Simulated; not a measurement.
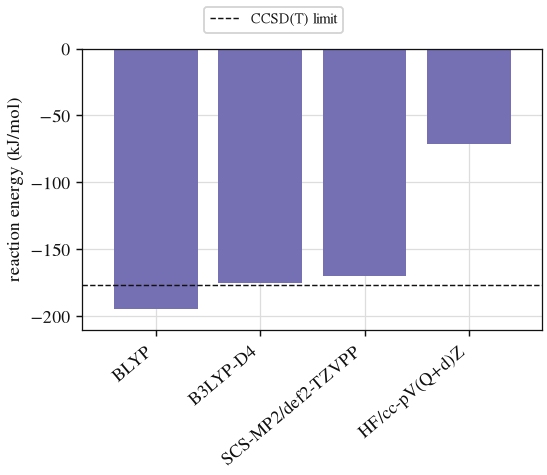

Electronic reaction energy of SiH₂ClF (F[SiH2]Cl) + F ([F]) [doublet] → SiHClF (F[SiH]Cl) [doublet] + HF (F) (SMILES in brackets) at several levels (functionals in def2-TZVPP unless a basis is named), isolated molecules at PBE0-D4 triple-zeta geometries, minima by their frequencies, no zero-point or thermal terms. The line is frozen-core CCSD(T) at the basis limit (scheme: direct). No dispersion term is added to BLYP. The distance of SCS-MP2/def2-TZVPP to the limit includes basis error. The limit lies 12.2 kJ/mol from CCSD(T)/def2-TZVPP, so the line itself is uncertain by a part of that.

> Which level comes closest to the line (CCSD(T) limit), and which misses most?

Closest B3LYP-D4 (−175.0 kJ/mol), against −177.0 kJ/mol; farthest HF/cc-pV(Q+d)Z (−71.4 kJ/mol).

> Give the values.

```
             level  kJ/mol  less CCSD(T) limit
              BLYP  −194.9               −17.9
          B3LYP-D4  −175.0                 2.0
SCS-MP2/def2-TZVPP  −170.1                 6.9
    HF/cc-pV(Q+d)Z   −71.4               105.6
     CCSD(T) limit  −177.0                 0.0
```
